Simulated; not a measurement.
**CHFINaSi: density, localisation and related maps**

Input

```
basis:
  gaussian:
    orbitals: def2-TZVPD
crystal:
  periodic: [false, false, false]
  atoms:
    - {symbol: C, position_ang: [-0.905272, -0.241930, -0.840818]}
    - {symbol: F, position_ang: [1.450380, -0.967306, 0.253684]}
    - {symbol: I, position_ang: [-1.958543, -0.019317, 1.066271]}
    - {symbol: Na, position_ang: [0.796297, 0.996941, 0.790545]}
    - {symbol: Si, position_ang: [0.632507, -1.009590, -1.289072]}
    - {symbol: H, position_ang: [-1.643940, -0.018219, -1.624460]}
hamiltonian:
  xc: {name: PBE0}
output:
  forces: true
  orbitals: {seedname: orbitals}
```

Command:

```sh
dft run input.yaml --threads 1 --pin off --max-ram 2610MiB --events-out events.jsonl --progress --plain --runs-dir runs
```

Geometry: r2SCAN-D4/def2-SVP; core potentials replace the inner electrons of I.

All numbers below come from an electronic-structure code, isolated molecule in a Gaussian basis; Kohn-Sham density functional theory, functional PBE0.

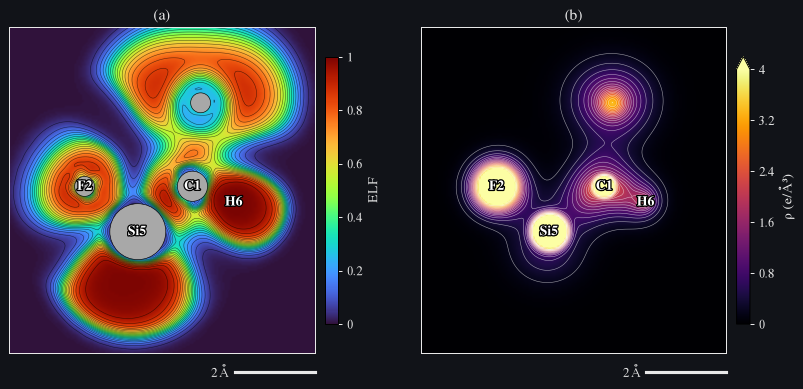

Figure 1. (a) ELF; (b) electron density on the plane of atoms C1, Si5 and F2. Grey discs cover the atomic cores in the ELF map.

Q: Read the bonding off the picture.

A: The section cuts through C, F, Si and H sites. Si–F (1.75 Å): the density is about 0.81 e/Å³ at the midpoint; the ELF peaks at about 0.85 in the valence shell of F, 0.5 Å from its nucleus, and is about 0.50 at the midpoint. C–Si (1.78 Å): ρ is about 1 e/Å³ halfway; the ELF peaks at about 0.90 between the atoms (a covalent bond).

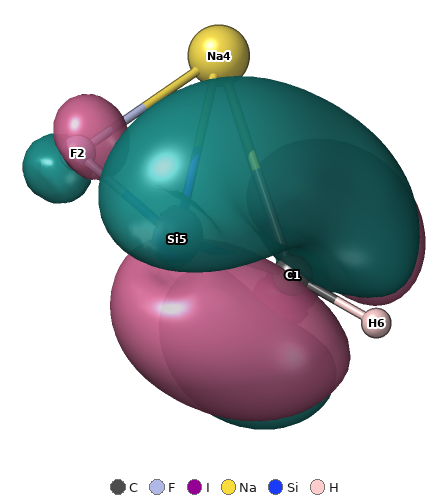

Figure 2. The HOMO at ±0.1 Å⁻³ᐟ² (teal and pink are the two phases), seen at an oblique angle.

Q: What is the character of this orbital?

A: Its weight (Hirshfeld) is mainly on C1 (about 35 %), Si5 (about 30 %) and I3 (about 25 %). Its energy is −5.63 eV.

Time and hardware: the run behind this (6 atoms in its input) needed 21 s of wall time on one thread of Arm Neoverse V1. The host was shared, so the time is rough. The program was a development build.
